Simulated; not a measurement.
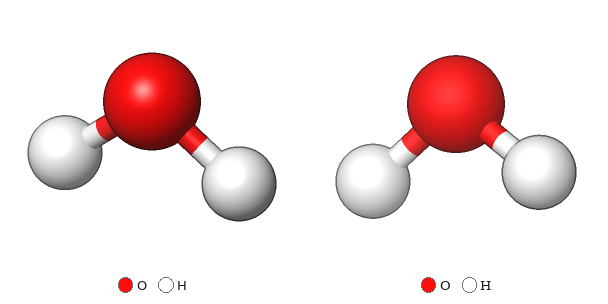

Two views of one molecule.

Question: Which formula does it have?

Answer: H2O, 3 atoms: 2 hydrogen and 1 oxygen.

Question: How many bonds of each kind are drawn?

Answer: 2 O–H. Sticks follow a distance rule.

Question: Which point group does it belong to?

Answer: C2v.

The parts below concern this one geometry. Atoms keep their numbers from picture to picture. The computed structure is the end point of a PBE0-D4/def2-TZVP optimisation.

## Geometry

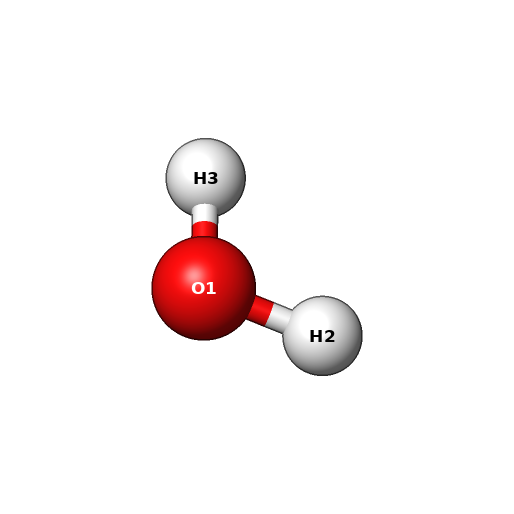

Question: How are the neighbours of atom 1 arranged?

Answer: O1 has 2 neighbours (H2 at 0.96, H3 at 0.96 Å); the arrangement is bent.

## Dipole moment

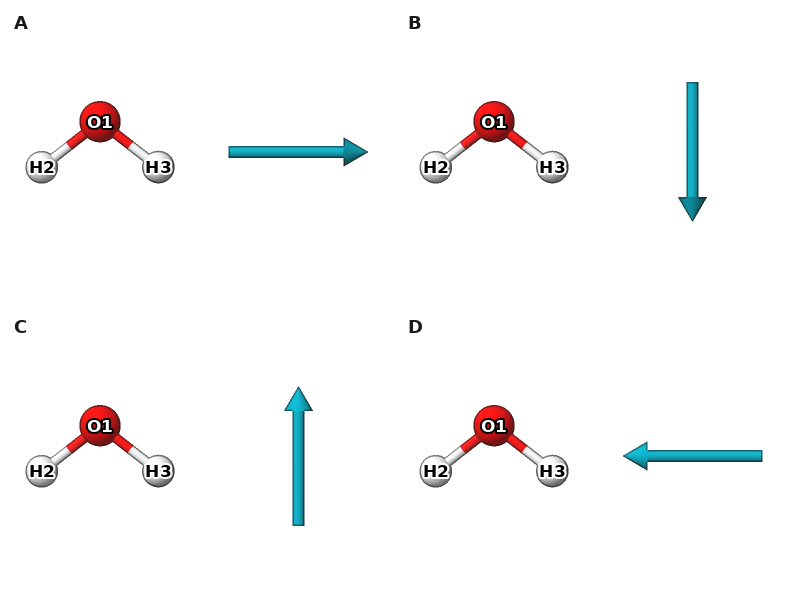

The same molecule four times, each with an arrow. Level of theory: RKS PBE0-D4/def2-TZVP.

Question: Which arrow points along the dipole moment, from the negative to the positive end?

Answer: B. The dipole moment is 2.07 D; it points from the side of O1 to the side of H2, H3 (the outermost atoms at the two ends).

## Electronic properties

Properties computed with RKS PBE0-D4/def2-TZVPP.

Question: Estimate the HOMO energy (Kohn–Sham orbital).

Answer: −8.90 eV.

Question: Give the LUMO energy (Kohn–Sham orbital) at this level.

Answer: 0.85 eV.

## Charges

The questions are on Mulliken charges. Properties computed with RKS PBE0-D4/def2-TZVP.

List the Mulliken charges.

```csv
atom,value (e)
O1,−0.65
H2,0.32
H3,0.32
```

Mulliken values depend strongly on the basis set and can even reverse the polarity of a bond.

Wall time of the runs with 3 atoms in the input: PBE0-D4/def2-TZVPP, 0.2 s; PBE0-D4/def2-TZVP relaxation, 0.95 s; PBE0-D4/def2-TZVP vibrational analysis, 1.6 s. They ran on 2 threads of Arm Neoverse V1. Launch command: `dft run in.yaml --threads 2 --pin off --events-out ev --progress --plain --max-ram 4352MiB`. This isn't a like-for-like benchmark. The hosts were shared with other jobs. The program was a development build.
